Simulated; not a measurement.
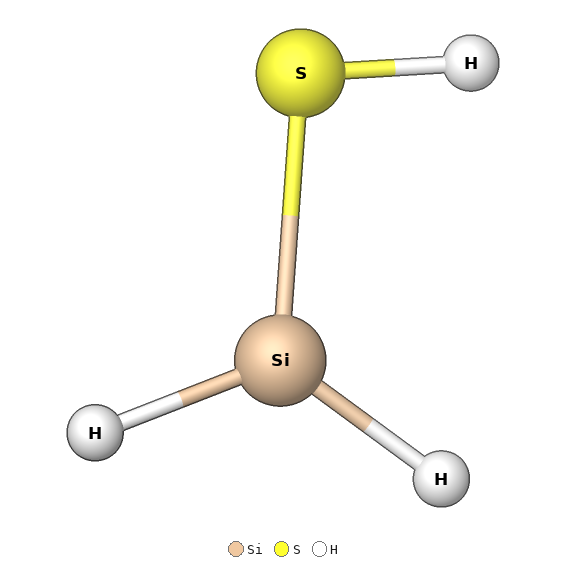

State: charge +1, singlet. Geometry: atoms displaced at random (about 0.03 Å) from a stationary point of GFN2-xTB. Method: RKS PBE0-D4/def2-TZVPP.

What does the calculation give?

The species is H3SSi(+) (`[SiH2+]S`).
- HOMO energy (Kohn–Sham orbital): −14.61 eV
- LUMO energy (Kohn–Sham orbital): −9.02 eV
- HOMO–LUMO gap: 5.58 eV

Timing: the PBE0-D4/def2-TZVPP run behind this (5 atoms in its input) took 0.75 s (wall time) on 4 threads (processor not recorded). The program was a development build.
